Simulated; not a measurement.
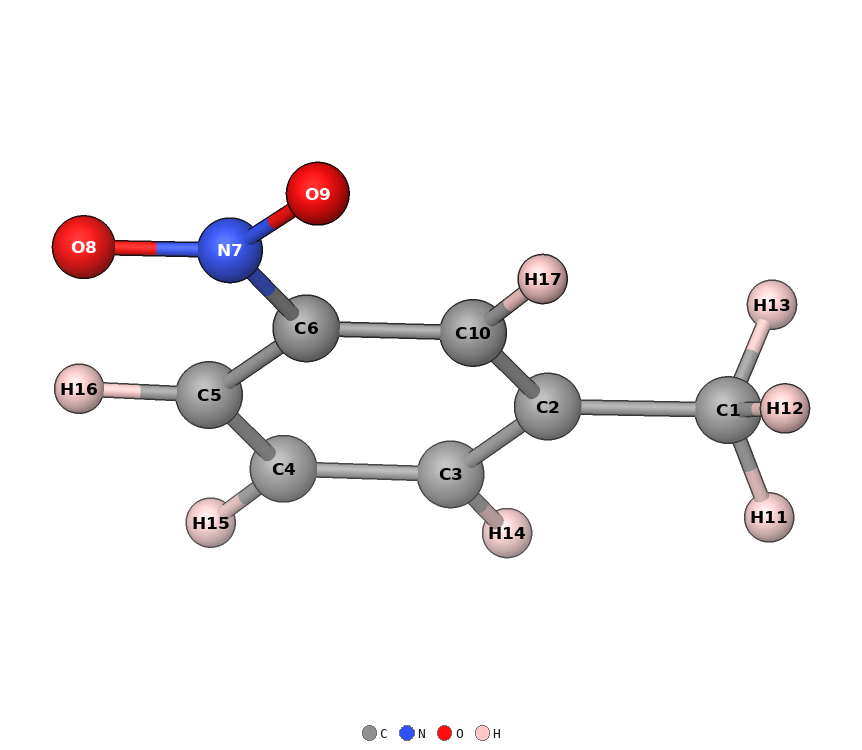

Distant atoms are faded towards the background colour. Computed geometry: PBE0-D4/def2-TZVP optimisation. No frequency run is at hand to confirm it as a minimum.

Q: What is the conformation of the ring C2–C3–C4–C5–C6–C10?

A: It is planar. The Cremer–Pople amplitude Q is 0.00 Å.

Q: Give the torsion angles round the ring, beginning with the bond from its second to its third atom.

A: 0°, 0°, 0°, 0°, 0°, 0°.

Run time: the PBE0-D4/def2-TZVP relaxation behind this needed 35 s (wall time) on one NVIDIA H100 GPU, with 2 threads of AMD EPYC 7R13. Shared host and GPU; development build.
